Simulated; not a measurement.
# Rb2W: a trial structure relaxed

Where does this trial cell of Rb2W go when cell and atoms are let free?

Method: DFT PBE, scalar-relativistic, plane waves, PAW.

1 further run of the same task is left out (it didn't finish).

### Step 1. The system as given

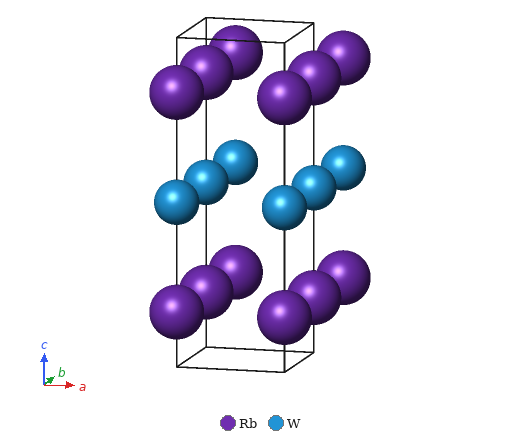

The starting structure, seen slightly off an axis (rubidium purple, tungsten blue). 1×2×1 cells are drawn. Atoms on the faces are drawn again on the opposite ones.

Coordinates:

```
CELL_PARAMETERS angstrom
4.11645 0.00000 0.00000
0.00000 4.11645 0.00000
0.00000 0.00000 12.34936
ATOMIC_POSITIONS crystal
Rb 0.00000 0.00000 0.83333
Rb 0.00000 0.00000 0.16667
W 0.00000 0.00000 0.50000
```

The cell is invented: ordered superstructure of sc (P4/mmm, No. 123). Lengths come from tabulated atomic sizes and are only a guess.

### Step 2. The guess as it stands, on a coarse mesh

Contents of input.yaml:

```yaml
crystal:
  lattice:
    - [4.11645356, 0.0, 0.0]
    - [0.0, 4.11645356, 0.0]
    - [0.0, 0.0, 12.34936068]
  atoms:
    - { symbol: Rb, position: [0.0, 0.0, 0.83333333] }
    - { symbol: Rb, position: [0.0, 0.0, 0.16666667] }
    - { symbol: W, position: [0.0, 0.0, 0.5] }
basis:
  ecutwfc: 420
kpoints:
  mp_grid: { grid: [4, 4, 2] }
hamiltonian:
  xc: pbe
scf:
  occupations: { method: gaussian, width: 0.1 }
  lower_state_search: "off"
output:
  forces: true
  stress: true
  eigenvalues: true
```

Command:

```sh
dft run input.yaml --threads 1 --pin off --max-ram 2048MiB --backend cpu --events-out ev --progress --plain --runs-dir out
```

What it wrote (excerpt; [...] marks lines left out):

```text
Warning: RAYON_NUM_THREADS=1 ignored (pool sized by the plan → 1); use --threads N
[...]
Pseudopotentials: kind: paw
Pseudopotential: Rb, paw, valence charge 9, recommended cutoff 420 eV (normal), Rb.paw
Pseudopotential: W, paw, valence charge 14, recommended cutoff 420 eV (normal), W.paw
Functional definition: PBE
[...]
Crystal: 3 atoms, lattice volume = 209.262 Å³
Basis set: ecut = 420 eV, 4073 PW (Γ), exchange–correlation on 60×60×180 points (8 copies of the dense FFT grid, shifted against one another)
Bands: 20, of which v1, the nominal top of the filled ones, is band 16 counted from 1 (15 counted from 0)
Symmetry: 16 space group operations
Space group: P4/mmm (ITA 123), of the structure as read, at distance tolerance 5.9e-5 Å
k-points: 12 of 32
[...]
SCF iter   1: F=—  HF=-16910.685160 eV  |F-HF|=—  |Δ(HF+E_count)|=         —  Δρ=8.02e-3  dr2=5.22e-1  ethr=1.77e-3  ⟨swp⟩=6.1  Hψ=1132  notcnv=0
[...]
SCF iter   9: F=-16910.657929 eV  HF=-16910.657929 eV  |F-HF|=6.52e-9  |Δ(HF+E_count)|=   5.10e-9  Δρ=2.24e-6  dr2=1.87e-8  ethr=3.13e-10  ⟨swp⟩=6.1  Hψ=982  notcnv=0
[...]
SCF converged after 9 iterations
Free energy (F): -16910.657929 eV
[...]
E sigma→0 (E₀):  -16910.629629 eV
Entropy (-TS):   -0.056598 eV (-18.866 meV/atom)
Fermi energy:    2.774587 eV
[...]
--- Forces (eV/Å), atoms counted from 1 ---
  atom   1  Rb     0.00000000     0.00000000    -0.52626577
  atom   2  Rb     0.00000000     0.00000000     0.52626577
  atom   3  W      0.00000000     0.00000000     0.00000000
[...]
--- Stress (GPa, compression-positive) ---
       -2.933670       0.000000       0.000000
        0.000000      -2.933670       0.000000
        0.000000       0.000000      -1.994034
  P = ⅓ Tr σ = -2.6205 GPa (-26.205 kbar)
--- Band table (eV; the first three rows and the last of 12) ---
  k-point 0: bands = ["-71.5772", "-35.7754", "-35.7754", "-35.6531", "-26.1948", "-26.1850", "-10.3155", "-10.1717", "-10.1717", "-10.1561", "-10.1561", "-10.1397", "-0.1784", "1.1236", "2.0700", "2.2136", "2.5671", "3.2103", "3.2103", "3.4576"]
[...]
```

It took 0.95 s on 1 thread of AMD EPYC 9B45 (Zen 5), shared host; peak memory 0.46 GiB.

Read-out: pressure -2.6 GPa, largest force 0.53 eV/Å, gap on this mesh none (metal). A guess like this is first relaxed loosely on the coarse mesh.

### Step 3. Rough relaxation on the coarse mesh

Edit input.yaml of step 2 so:

```diff
@@ -22 +22,6 @@
   eigenvalues: true
+relax:
+  adjacent_minimum: "off"
+  f_tol: 0.04
+  max_steps: 70
+  cell: { stress_tol: 0.4 }
```

Command:

```sh
dft run input.yaml --threads 1 --pin off --max-ram 2048MiB --backend cpu --events-out ev --progress --plain --runs-dir out
```

What it wrote:

```text
Warning: RAYON_NUM_THREADS=1 ignored (pool sized by the plan → 1); use --threads N
Engine: dft, x86_64-unknown-linux-gnu
[... 4 set-up lines as earlier in the session ...]
  parameter kappa = 0.804
  parameter beta = 0.06672455060314922
  exchange = pbe_x(kappa = kappa, mu = beta*pi^2/3)
  correlation = pbe_c(beta = beta)
Crystal: 3 atoms, lattice volume = 209.262 Å³
Basis set: ecut = 420 eV, 4073 PW (Γ), exchange–correlation on 60×60×180 points (8 copies of the dense FFT grid, shifted against one another)
Bands: 20, of which v1, the nominal top of the filled ones, is band 16 counted from 1 (15 counted from 0)
[... 2 set-up lines as earlier in the session ...]
k-points: 12 of 32
Non-local potential: Rb, projectors of the file, l = 0: 3, l = 1: 2, l = 2: 2
Non-local potential: W, projectors of the file, l = 0: 3, l = 1: 2, l = 2: 2, l = 3: 1
PAW form: soft (Blöchl's): semilocal exchange-correlation on the pseudo side does not see the compensation charge
PAW one-centre angular grid: Rb, 110 points (default); XC on 64 Gauss nodes
PAW one-centre angular grid: W, 590 points (default); XC on 64 Gauss nodes
Initial density: superposition of atomic densities (neutral atoms: chi_scale 0, normalization atom), corrected by the library's trained network
Initial wavefunctions: pseudopotential atomic-orbital guess
Functional: x = pbe(κ = 0.804, μ = 0.2195149727645171), c = pbe(β = 0.06672455060314922)
SCF iter   1: F=—  HF=-16910.685160 eV  |F-HF|=—  |Δ(HF+E_count)|=         —  Δρ=8.02e-3  dr2=5.22e-1  ethr=1.77e-3  ⟨swp⟩=6.1  Hψ=1132  notcnv=0
preconditioner: auto → LDOS  [metal: Δε(μ)=0.078 eV  Ē_g=1.266 eV  σ=0.100 eV  W_gap=0.40  n_scr=26 (ndim 8)  ℏωp=7.3 eV  f_vac=0.015  D(μ)=12.01/eV (n_scr^D=112)  β→1.0]
SCF iter   2: F=—  HF=-16910.659655 eV  |F-HF|=—  |Δ(HF+E_count)|=   2.55e-2  Δρ=2.85e-3  dr2=5.78e-2  ethr=1.63e-3  ⟨swp⟩=1.3  Hψ=345  notcnv=0
SCF iter   3: F=—  HF=-16910.666506 eV  |F-HF|=—  |Δ(HF+E_count)|=   6.85e-3  Δρ=5.76e-3  dr2=5.06e-2  ethr=1.81e-4  ⟨swp⟩=2.0  Hψ=261  notcnv=0
SCF iter   4: F=—  HF=-16910.657703 eV  |F-HF|=—  |Δ(HF+E_count)|=   8.80e-3  Δρ=7.90e-4  dr2=3.51e-3  ethr=1.58e-4  ⟨swp⟩=1.4  Hψ=245  notcnv=0
SCF iter   5: F=—  HF=-16910.657796 eV  |F-HF|=—  |Δ(HF+E_count)|=   9.28e-5  Δρ=1.82e-4  dr2=3.59e-4  ethr=1.10e-5  ⟨swp⟩=1.2  Hψ=254  notcnv=0
SCF iter   6: F=—  HF=-16910.657802 eV  |F-HF|=—  |Δ(HF+E_count)|=   5.99e-6  Δρ=4.89e-5  dr2=1.26e-5  ethr=1.12e-6  ⟨swp⟩=2.0  Hψ=272  notcnv=0
SCF iter   7: F=—  HF=-16910.657928 eV  |F-HF|=—  |Δ(HF+E_count)|=   1.26e-4  Δρ=1.44e-5  dr2=1.40e-6  ethr=3.94e-8  ⟨swp⟩=2.3  Hψ=332  notcnv=0
SCF iter   8: F=—  HF=-16910.657929 eV  |F-HF|=—  |Δ(HF+E_count)|=   3.27e-7  Δρ=8.97e-6  dr2=2.06e-7  ethr=4.36e-9  ⟨swp⟩=2.0  Hψ=362  notcnv=0
SCF iter   9: F=-16910.657929 eV  HF=-16910.657929 eV  |F-HF|=6.52e-9  |Δ(HF+E_count)|=   5.10e-9  Δρ=2.24e-6  dr2=1.87e-8  ethr=3.13e-10  ⟨swp⟩=6.1  Hψ=982  notcnv=0
SCF 1 converged in 9 iterations: F = -16910.657929 eV  dr2 = 1.87e-8
relax step   1: F+E_penalty+E_count = -16910.65792850 eV  Δ(F+E_penalty+E_count) = +0.000e0 eV  max|allowed force component| = 5.263e-1 eV/Å  Δτ_max = 0.0000 Å  P = -2.620 GPa  Ω = 209.262 Å³  (9 SCF iters, dr2 threshold 1.00e-7 eV, accepted)
Crystal: 3 atoms, lattice volume = 188.038 Å³
Basis set: ecut = 420 eV, 3657 PW (Γ), exchange–correlation on 60×60×180 points (8 copies of the dense FFT grid, shifted against one another)
Initial density: handed on by an earlier stage of this run
Initial wavefunctions: those handed on with the density
SCF iter   1: F=—  HF=-16911.317516 eV  |F-HF|=—  |Δ(HF+E_count)|=         —  Δρ=1.29e-2  dr2=2.21e0  ethr=3.10e-3  ⟨swp⟩=6.2  Hψ=1186  notcnv=0
preconditioner: auto → Kerker (q_TF=auto, 2.031 Å⁻¹)  [metal: Δε(μ)=0.046 eV  Ē_g=1.362 eV  σ=0.100 eV  W_gap=0.25  n_scr=26 (ndim 8)  ℏωp=7.7 eV  f_vac=0.000  D(μ)=9.10/eV (n_scr^D=74)]
SCF iter   2: F=—  HF=-16911.230119 eV  |F-HF|=—  |Δ(HF+E_count)|=   8.74e-2  Δρ=6.83e-3  dr2=6.54e-1  ethr=3.10e-3  ⟨swp⟩=1.0  Hψ=336  notcnv=0
SCF iter   3: F=—  HF=-16911.184975 eV  |F-HF|=—  |Δ(HF+E_count)|=   4.51e-2  Δρ=2.93e-3  dr2=7.79e-2  ethr=2.04e-3  ⟨swp⟩=1.8  Hψ=252  notcnv=0
SCF iter   4: F=—  HF=-16911.180298 eV  |F-HF|=—  |Δ(HF+E_count)|=   4.68e-3  Δρ=8.75e-4  dr2=1.46e-2  ethr=2.43e-4  ⟨swp⟩=1.2  Hψ=318  notcnv=0
SCF iter   5: F=—  HF=-16911.179366 eV  |F-HF|=—  |Δ(HF+E_count)|=   9.32e-4  Δρ=7.53e-4  dr2=3.97e-3  ethr=4.55e-5  ⟨swp⟩=1.8  Hψ=254  notcnv=0
SCF iter   6: F=—  HF=-16911.179131 eV  |F-HF|=—  |Δ(HF+E_count)|=   2.34e-4  Δρ=2.30e-4  dr2=3.09e-4  ethr=1.24e-5  ⟨swp⟩=1.6  Hψ=247  notcnv=0
SCF iter   7: F=—  HF=-16911.179103 eV  |F-HF|=—  |Δ(HF+E_count)|=   2.81e-5  Δρ=6.22e-5  dr2=8.32e-5  ethr=9.66e-7  ⟨swp⟩=2.0  Hψ=277  notcnv=0
SCF iter   8: F=—  HF=-16911.179218 eV  |F-HF|=—  |Δ(HF+E_count)|=   1.15e-4  Δρ=2.62e-5  dr2=2.54e-5  ethr=2.60e-7  ⟨swp⟩=1.2  Hψ=243  notcnv=0
SCF iter   9: F=—  HF=-16911.179217 eV  |F-HF|=—  |Δ(HF+E_count)|=   1.08e-6  Δρ=1.73e-5  dr2=7.43e-6  ethr=7.93e-8  ⟨swp⟩=1.2  Hψ=243  notcnv=0
SCF iter  10: F=-16911.179216 eV  HF=-16911.179217 eV  |F-HF|=1.78e-7  |Δ(HF+E_count)|=   3.36e-7  Δρ=4.33e-6  dr2=2.29e-7  ethr=9.37e-10  ⟨swp⟩=5.0  Hψ=1026  notcnv=0
SCF 2 converged in 10 iterations: F = -16911.179216 eV  dr2 = 2.29e-7
relax step   2: F+E_penalty+E_count = -16911.17921648 eV  Δ(F+E_penalty+E_count) = -5.213e-1 eV  max|allowed force component| = 4.324e-1 eV/Å  Δτ_max = 0.1388 Å  P = -3.064 GPa  Ω = 188.038 Å³  energy of the carried Pulay correction = +4.697e-4 eV  (10 SCF iters, dr2 threshold 3.00e-7 eV, accepted)
Crystal: 3 atoms, lattice volume = 167.313 Å³
Basis set: ecut = 420 eV, 3247 PW (Γ), exchange–correlation on 60×60×180 points (8 copies of the dense FFT grid, shifted against one another)
SCF iter   1: F=—  HF=-16911.885601 eV  |F-HF|=—  |Δ(HF+E_count)|=         —  Δρ=1.44e-2  dr2=2.51e0  ethr=3.10e-3  ⟨swp⟩=6.6  Hψ=1281  notcnv=0
preconditioner: auto → Kerker (q_TF=auto, 2.071 Å⁻¹)  [metal: Δε(μ)=0.018 eV  Ē_g=1.506 eV  σ=0.100 eV  W_gap=0.10  n_scr=26 (ndim 8)  ℏωp=8.1 eV  f_vac=0.000  D(μ)=7.35/eV (n_scr^D=66)]
SCF iter   2: F=—  HF=-16911.768248 eV  |F-HF|=—  |Δ(HF+E_count)|=   1.17e-1  Δρ=6.95e-3  dr2=7.11e-1  ethr=3.10e-3  ⟨swp⟩=1.1  Hψ=337  notcnv=0
SCF iter   3: F=—  HF=-16911.723766 eV  |F-HF|=—  |Δ(HF+E_count)|=   4.45e-2  Δρ=2.57e-3  dr2=3.07e-2  ethr=2.22e-3  ⟨swp⟩=1.8  Hψ=254  notcnv=0
SCF iter   4: F=—  HF=-16911.721342 eV  |F-HF|=—  |Δ(HF+E_count)|=   2.42e-3  Δρ=1.04e-3  dr2=3.79e-3  ethr=9.59e-5  ⟨swp⟩=1.3  Hψ=312  notcnv=0
SCF iter   5: F=—  HF=-16911.720835 eV  |F-HF|=—  |Δ(HF+E_count)|=   5.07e-4  Δρ=2.87e-4  dr2=2.66e-4  ethr=1.18e-5  ⟨swp⟩=2.0  Hψ=279  notcnv=0
SCF iter   6: F=—  HF=-16911.720940 eV  |F-HF|=—  |Δ(HF+E_count)|=   1.05e-4  Δρ=1.01e-4  dr2=4.79e-5  ethr=8.32e-7  ⟨swp⟩=1.6  Hψ=256  notcnv=0
SCF iter   7: F=—  HF=-16911.720945 eV  |F-HF|=—  |Δ(HF+E_count)|=   5.17e-6  Δρ=3.69e-5  dr2=8.82e-6  ethr=1.50e-7  ⟨swp⟩=2.0  Hψ=285  notcnv=0
SCF iter   8: F=—  HF=-16911.720946 eV  |F-HF|=—  |Δ(HF+E_count)|=   1.25e-6  Δρ=1.14e-5  dr2=1.15e-6  ethr=2.76e-8  ⟨swp⟩=1.9  Hψ=263  notcnv=0
SCF iter   9: F=-16911.720946 eV  HF=-16911.720946 eV  |F-HF|=1.39e-9  |Δ(HF+E_count)|=   1.23e-7  Δρ=2.98e-6  dr2=4.60e-8  ethr=9.37e-10  ⟨swp⟩=5.2  Hψ=978  notcnv=0
SCF 3 converged in 9 iterations: F = -16911.720946 eV  dr2 = 4.60e-8
relax step   3: F+E_penalty+E_count = -16911.72094650 eV  Δ(F+E_penalty+E_count) = -5.417e-1 eV  max|allowed force component| = 3.215e-1 eV/Å  Δτ_max = 0.1246 Å  P = -3.414 GPa  Ω = 167.313 Å³  energy of the carried Pulay correction = +1.022e-3 eV  (9 SCF iters, dr2 threshold 3.00e-7 eV, accepted)
[... 13 lines left out ...]
relax step   4: F+E_penalty+E_count = -16912.26657741 eV  Δ(F+E_penalty+E_count) = -5.456e-1 eV  max|allowed force component| = 2.113e-1 eV/Å  Δτ_max = 0.0802 Å  P = -3.498 GPa  Ω = 146.622 Å³  energy of the carried Pulay correction = +1.701e-3 eV  (9 SCF iters, dr2 threshold 3.00e-7 eV, accepted)
[... 14 lines left out ...]
relax step   5: F+E_penalty+E_count = -16912.73512934 eV  Δ(F+E_penalty+E_count) = -4.686e-1 eV  max|allowed force component| = 1.223e-1 eV/Å  Δτ_max = 0.0481 Å  P = -3.240 GPa  Ω = 128.568 Å³  energy of the carried Pulay correction = +2.439e-3 eV  (10 SCF iters, dr2 threshold 3.00e-7 eV, accepted)
[... 16 lines left out ...]
relax step   6: F+E_penalty+E_count = -16913.11772888 eV  Δ(F+E_penalty+E_count) = -3.826e-1 eV  max|allowed force component| = 3.709e-2 eV/Å  Δτ_max = 0.0259 Å  P = -2.513 GPa  Ω = 112.091 Å³  energy of the carried Pulay correction = +3.281e-3 eV  (11 SCF iters, dr2 threshold 3.00e-7 eV, accepted)
[... 17 lines left out ...]
relax step   7: F+E_penalty+E_count = -16913.25675496 eV  Δ(F+E_penalty+E_count) = -1.390e-1 eV  max|allowed force component| = 9.661e-2 eV/Å  Δτ_max = 0.0070 Å  P = +0.888 GPa  Ω = 98.175 Å³  energy of the carried Pulay correction = +4.171e-3 eV  (12 SCF iters, dr2 threshold 3.00e-7 eV, accepted)
[... 14 lines left out ...]
relax step   8: F+E_penalty+E_count = -16913.17828563 eV  Δ(F+E_penalty+E_count) = +7.847e-2 eV  max|allowed force component| = 5.086e-1 eV/Å  Δτ_max = 0.1967 Å  P = +1.080 GPa  Ω = 99.060 Å³  energy of the carried Pulay correction = +4.109e-3 eV  (9 SCF iters, dr2 threshold 3.00e-7 eV, rejected (line search))
[... 16 lines left out ...]
relax step   9: F+E_penalty+E_count = -16913.27243195 eV  Δ(F+E_penalty+E_count) = -1.568e-2 eV  max|allowed force component| = 2.561e-2 eV/Å  Δτ_max = 0.0241 Å  P = -0.295 GPa  Ω = 101.499 Å³  energy of the carried Pulay correction = +3.940e-3 eV  (11 SCF iters, accepted)
Basis set: ecut = 420 eV, 1941 PW (Γ), exchange–correlation on 48×48×150 points (8 copies of the dense FFT grid, shifted against one another)
Initial wavefunctions: pseudopotential atomic-orbital guess (no wavefunctions were taken with the density)
iter 1 solved again at ethr=1.77e-6 eV; its pass at ethr=3.10e-3 eV (dr2=5.67e-4 eV) is discarded
SCF iter   1: F=—  HF=-16913.271372 eV  |F-HF|=—  |Δ(HF+E_count)|=         —  Δρ=2.11e-4  dr2=5.50e-6  ethr=1.77e-6  ⟨swp⟩=3.0  Hψ=1890  notcnv=0
preconditioner: auto → Kerker (q_TF=auto, 2.251 Å⁻¹)  [metal: Δε(μ)=0.008 eV  Ē_g=9.742 eV  σ=0.100 eV  W_gap=0.05  n_scr=18 (ndim 8)  ℏωp=16.5 eV  f_vac=0.000  D(μ)=3.39/eV (n_scr^D=28)]
SCF iter   2: F=—  HF=-16913.271307 eV  |F-HF|=—  |Δ(HF+E_count)|=   6.47e-5  Δρ=1.09e-4  dr2=1.44e-6  ethr=1.72e-8  ⟨swp⟩=2.0  Hψ=426  notcnv=0
SCF iter   3: F=—  HF=-16913.271301 eV  |F-HF|=—  |Δ(HF+E_count)|=   5.92e-6  Δρ=4.32e-6  dr2=7.60e-9  ethr=4.50e-9  ⟨swp⟩=2.0  Hψ=430  notcnv=0
SCF iter   4: F=—  HF=-16913.271301 eV  |F-HF|=—  |Δ(HF+E_count)|=   4.00e-9  Δρ=1.06e-6  dr2=7.10e-9  ethr=6.00e-12  ⟨swp⟩=6.1  Hψ=1015  notcnv=0
SCF iter   5: F=-16913.271301 eV  HF=-16913.271301 eV  |F-HF|=1.67e-10  |Δ(HF+E_count)|=  3.53e-10  Δρ=4.05e-7  dr2=2.82e-10  ethr=6.00e-12  ⟨swp⟩=3.2  Hψ=769  notcnv=0
SCF 10 converged in 5 iterations: F = -16913.271301 eV  dr2 = 2.82e-10
relax step  10: F+E_penalty+E_count = -16913.27130145 eV  Δ(F+E_penalty+E_count) = +1.131e-3 eV  max|allowed force component| = 2.561e-2 eV/Å  Δτ_max = 0.0000 Å  P = -0.304 GPa  Ω = 101.499 Å³  stress off target by 3.86e-1 GPa  SCF on the basis re-selected at this cell (its energy is not comparable with the rows above)  (5 SCF iters)
basis re-selected at this cell: Δ(F+E_penalty+E_count) = +1.131e-3 eV, ΔP = -0.009 GPa vs the last step (what re-selecting the basis moved, of the pressure what is left beyond the Pulay correction that the steps carried, after the strain that the cell walked since its last selection, with what the two solves' SCF thresholds leave and, on support functions, any second-order correction that the steps lacked; it is no measure of the basis error at this ecutwfc). The dense FFT grid was sized anew with the basis: this SCF ran on 24×24×75 points, the steps before it on 30×30×90, so part of this shift can come from that change (see relax.cell in the input reference). This SCF's stress stands 3.86e-1 GPa from its target on what of the cell is left free (relax.cell.stress_tol is 4.00e-1 GPa) and its largest allowed force component is 2.56e-2 eV/Å (relax.f_tol is 4.00e-2 eV/Å): within both
SCF converged after 5 iterations
Free energy (F): -16913.271301 eV
Harris-Foulkes:  -16913.271301 eV  (|F-HF|=1.67e-10)
Internal energy: -16913.254340 eV  (E = F + TS)
E sigma→0 (E₀):  -16913.262821 eV
Entropy (-TS):   -0.016961 eV (-5.654 meV/atom)
Fermi energy:    8.514233 eV
--- Per-component energies (eV) ---
  E_band       = -392.494654
  E_kinetic    = 828.329742
  E_local      = -2932.416139  (includes V_loc(G=0)·N_el)
  E_nonlocal   = 350.200488
  E_hartree    = 1033.372857
  E_xc         = -523.763532
  E_vxc        = -507.120997  (∫ρ·V_xc dr)
  E_paw        = -13798.290521  (= ΣΔE_a)
  E_vpaw       = -198.233864  (= ΣTr[D̂ρ^β])
  E_aug_tail   = -0.000065  (compensation charges beyond the density's cutoff)
  E_ewald      = -1870.687172
  E_smearing   = -0.016961  (= −TS)
  E_closure    = 0.000000  (closes the sum)
  Σ components = -16913.271301   (vs F -16913.271301, Δ=0.00e0)
--- Forces (eV/Å), atoms counted from 1 ---
  atom   1  Rb     0.00000000     0.00000000    -0.02561097
  atom   2  Rb    -0.00000000     0.00000000     0.02561097
  atom   3  W     -0.00000000     0.00000000     0.00000000
  max |Σ_I F_I| component: 4.00e-28 eV/Å
--- Stress (GPa, compression-positive) ---
       -0.386115       0.000000       0.000000
        0.000000      -0.386115      -0.000000
        0.000000      -0.000000      -0.139952
  P = ⅓ Tr σ = -0.3041 GPa (-3.041 kbar)
--- Band table (eV; the first three rows and the last of 12) ---
  k-point 0: bands = ["-65.5094", "-29.7518", "-29.4363", "-29.4363", "-21.1742", "-21.1696", "-5.1818", "-5.0483", "-3.7024", "-3.7024", "-3.6995", "-3.6995", "3.4873", "6.5171", "6.5977", "7.5932", "8.0116", "9.6625", "9.7903", "10.2633"]
  k-point 1: bands = ["-65.5094", "-29.7518", "-29.4363", "-29.4363", "-21.1734", "-21.1704", "-5.1547", "-5.0768", "-3.7028", "-3.7028", "-3.6992", "-3.6992", "3.5204", "6.4349", "6.5977", "7.2861", "8.8090", "9.0866", "9.8846", "10.2629"]
  k-point 2: bands = ["-65.5017", "-29.7361", "-29.5989", "-29.4231", "-20.9522", "-20.9480", "-5.3559", "-5.3459", "-4.9205", "-4.8069", "-3.5412", "-3.5387", "4.7154", "7.2252", "7.4889", "7.6728", "8.5076", "9.8056", "10.4229", "10.5493"]
  k-point 11: bands = ["-65.4788", "-29.7227", "-29.7227", "-29.6901", "-20.2754", "-20.2737", "-6.0956", "-6.0956", "-6.0867", "-6.0867", "-4.1669", "-4.1330", "6.2044", "7.7511", "7.7511", "7.7726", "8.0306", "8.9759", "11.4395", "11.4395"]
--- Relaxed structure (9 steps of the walk, 8 accepted, 1 SCFs on fresh bases) ---
  F+E_penalty+E_count = -16913.27130145 eV   max|allowed force component| = 2.561e-2 eV/Å   (the final SCF, on the basis selected at the relaxed cell)
  cell:  # Å, volume = 101.4991 Å³
    - [3.023331102741108, 3.739022673541066e-33, 0.0]
    - [2.1365843848806093e-33, 3.0233311027411083, 0.0]
    - [0.0, 0.0, 11.104288704442215]
  atoms:
    - { symbol: Rb, position: [1.0660905507870886e-37, -2.2844797516866194e-38, 0.7970006846613475] }
    - { symbol: Rb, position: [6.091946004497645e-38, 6.853439255059857e-38, 0.20299931533865254] }
    - { symbol: W, position: [-1.675285151236853e-37, -4.5689595033732387e-38, 0.5000000000000001] }
```

It took 9.9 s on 1 thread of AMD EPYC 9B45 (Zen 5), shared host; peak memory 0.5 GiB.

The steps of the relaxation:

| step | E - E(step 1) (eV/cell) | largest force component (eV/Å) | pressure (GPa) | volume (Å³) |
| --- | --- | --- | --- | --- |
| 1 | 0.0000 | 0.5263 | -2.62 | 209.26 |
| 2 | -0.5213 | 0.4324 | -3.06 | 188.04 |
| 3 | -1.0630 | 0.3215 | -3.41 | 167.31 |
| 4 | -1.6086 | 0.2113 | -3.50 | 146.62 |
| 5 | -2.0772 | 0.1223 | -3.24 | 128.57 |
| 6 | -2.4598 | 0.0371 | -2.51 | 112.09 |
| 7 | -2.5988 | 0.0966 | 0.89 | 98.18 |
| 8 | -2.5204 | 0.5086 | 1.08 | 99.06 |
| 9 | -2.6145 | 0.0256 | -0.29 | 101.50 |
| 10 | -2.6134 | 0.0256 | -0.30 | 101.50 |

Step 1 is the start. Step 10 repeats the geometry before it on a plane-wave basis chosen anew for that cell, so its energy need not be comparable with the rows above. Step 8 was tried and not accepted.

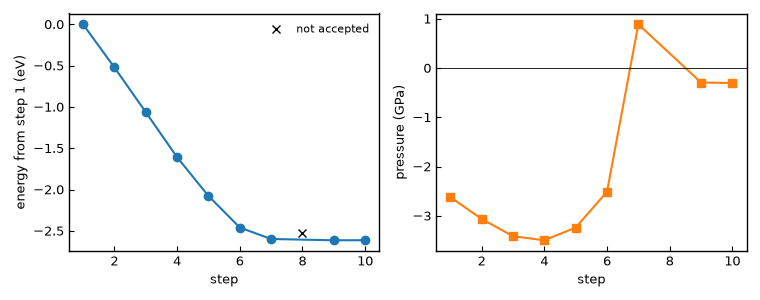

Energy and pressure along the relaxation.

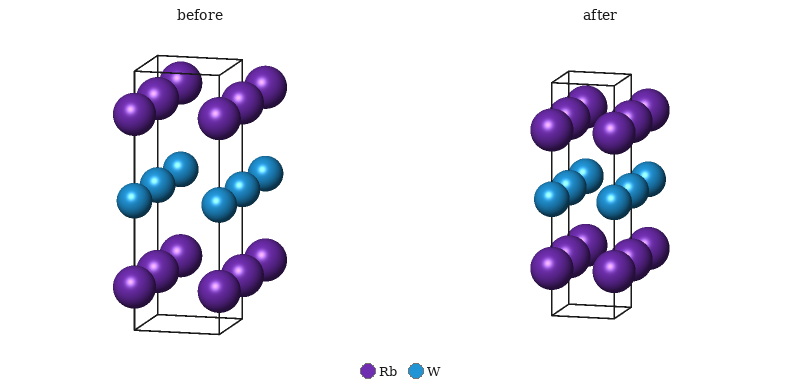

Before and after, at one scale.

|  | before | after | change |
| --- | --- | --- | --- |
| a (Å) | 4.116 | 3.023 | -26.6 % |
| b (Å) | 4.116 | 3.023 | -26.6 % |
| c (Å) | 12.349 | 11.104 | -10.1 % |
| volume (Å³/atom) | 69.75 | 33.83 | -51.5 % |
| shortest distance (Å) | 4.116 | 3.023 | -26.6 % |
| space group (0.01 Å) | P4/mmm | P4/mmm | same |

The run keeps the 16 symmetry operations of the start, so it could not have lowered the symmetry.

(Part 1 of 2 ends here.)
